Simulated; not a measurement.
# Ca: candidate structures, part 4 of 4

Which of 2 starting structures gives the lowest energy for Ca? Each is relaxed alike.

DFT r2SCAN, scalar-relativistic, plane waves, PAW. Earlier steps stand in the parts before.

## Step 8: Second relaxation, mesh chosen anew (candidate B)

The input, input.yaml:

```yaml
crystal:
  lattice:
    - [3.9386622301, 0.0, 0.0]
    - [-1.969331115, 3.4109815482, 0.0]
    - [0.0, 0.0, 6.4647379115]
  atoms:
    - { symbol: Ca, position: [0.3333333333, 0.6666666667, 0.25] }
    - { symbol: Ca, position: [0.6666666667, 0.3333333333, 0.75] }
basis:
  ecutwfc: 500
kpoints:
  mp_grid: { grid: [18, 18, 10] }
hamiltonian:
  xc: r2scan
scf:
  occupations: { method: gaussian, width: 0.1 }
output:
  forces: true
  stress: true
  eigenvalues: true
relax:
  adjacent_minimum: "off"
  f_tol: 0.01
  max_steps: 80
  cell: { stress_tol: 0.05 }
```

The log of the run, cut to the lines that bear on the results:

```text
Warning: RAYON_NUM_THREADS=1 ignored (pool sized by the plan → 1); use --threads N
[...]
Pseudopotentials: kind: paw
Pseudopotential: Ca, paw, valence charge 10, recommended cutoff 500 eV (meta_gga), Ca.paw
Functional definition: r2SCAN
[...]
Crystal: 2 atoms, lattice volume = 86.852 Å³
Basis set: ecut = 500 eV, 2213 PW (Γ), exchange–correlation on 120×120×192 points (64 copies of the dense FFT grid, shifted against one another)
[...]
  F+E_penalty+E_count = -3643.33949468 eV   max|allowed force component| = 9.252e-18 eV/Å   (the final SCF, on the basis selected at the relaxed cell)
  cell:  # Å, volume = 86.7924 Å³
    - [3.931642070875679, -2.8816064350449597e-11, 0.0]
    - [-1.965821035412884, 3.4049019119804043, 0.0]
    - [0.0, 0.0, 6.483402480212281]
  atoms:
    - { symbol: Ca, position: [0.33333333333333326, 0.6666666666666666, 0.24999999999999997] }
    - { symbol: Ca, position: [0.6666666666666665, 0.33333333333333337, 0.7499999999999998] }
```

Run time: 52 s. Hardware: 1 thread of an x86-64 CPU, shared host; peak memory 0.82 GiB.

The steps of the relaxation:

| step | energy from step 1 (eV/cell) | largest force component (eV/Å) | pressure (GPa) | volume (Å³) |
| --- | --- | --- | --- | --- |
| 1 | 0.0000 | 0.0000 | 0.00 | 86.85 |
| 2 | -0.0001 | 0.0000 | 0.00 | 86.84 |
| 3 | -0.0001 | 0.0000 | 0.00 | 86.79 |
| 4 | -0.0001 | 0.0000 | 0.00 | 86.79 |

Step 1 is the start. Step 4 repeats the geometry before it on a plane-wave basis chosen anew for that cell, so its energy need not be comparable with the rows above.

|  | before | after | change |
| --- | --- | --- | --- |
| a (Å) | 3.939 | 3.932 | -0.2 % |
| b (Å) | 3.939 | 3.932 | -0.2 % |
| c (Å) | 6.465 | 6.483 | +0.3 % |
| volume (Å³/atom) | 43.43 | 43.40 | -0.1 % |
| shortest distance (Å) | 3.939 | 3.932 | -0.2 % |
| space group (0.01 Å) | P6_3/mmc | P6_3/mmc | same |

The run keeps the 24 symmetry operations of the start, so it could not have lowered the symmetry.

## Step 9: What came out

What follows sums up all 4 parts. Changes of volume or cell count from the first structure of part 1.

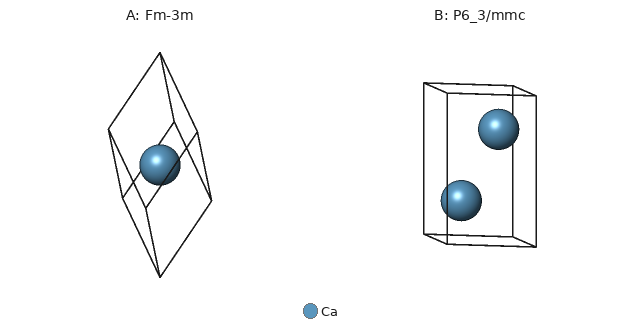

The relaxed structures, one cell each, at one scale.

```
candidate                                   start  space group at the end  atoms  volume (Å³/atom)  energy above the lowest (meV/atom)  gap on the mesh (eV)
        A  grey arsenic (A7) type (R-3m, No. 166)                   Fm-3m      1             43.14                                 0.0                  0.00
        B            hcp type (P6_3/mmc, No. 194)                P6_3/mmc      2             43.40                                 6.8                  0.00
```

**Reading.** A (Fm-3m) is lowest, 7 meV/atom under B. The ranking holds among these candidates alone. Candidate A ended in another space group than at the start: R-3m to Fm-3m.
